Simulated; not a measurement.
# SiS₂: zone-centre modes as displacements

SiS₂ in the cubic space group Fm3̄m; a = 5.840 Å. Drawn are two of the zone-centre modes. The arrows give direction and relative size of each atom's displacement. Modes computed with PBEsol by linear response (a plane-wave cutoff of 420 eV and 12 × 12 × 12 k-points), at the computed lattice constants.

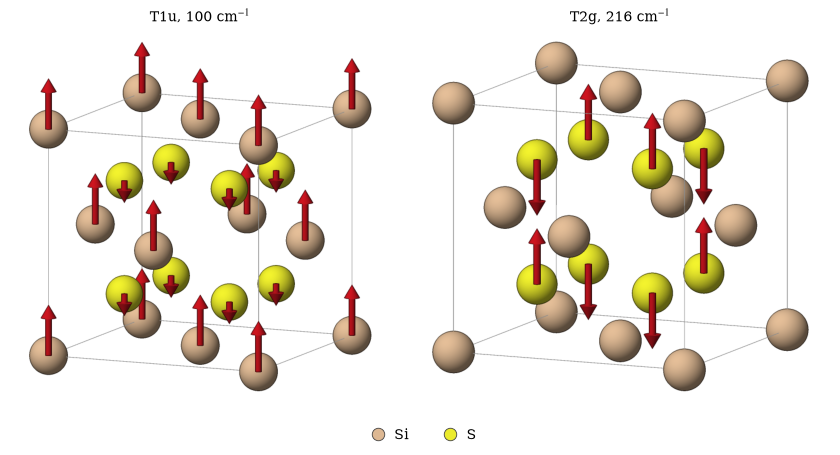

The T1u mode at 100 cm⁻¹ is threefold, so the motion can also point elsewhere; in it Si has 70 % of the kinetic energy. The T2g mode at 216 cm⁻¹ is threefold, so the motion can also point elsewhere; in it the Si atom stays at rest and the S atoms move.

Away from the zone centre this structure has imaginary frequencies with PBEsol, so it isn't stable at this level.

The structure was drawn up for calculations; no measured crystal of this kind stands behind it.

The run (DFPT phonons, PBEsol, SiS2, 3 atoms, k-mesh 12×12×12, cutoff 420 eV) took 2.9 s on 4 threads of AMD EPYC 9R45 (Zen 5), shared host.
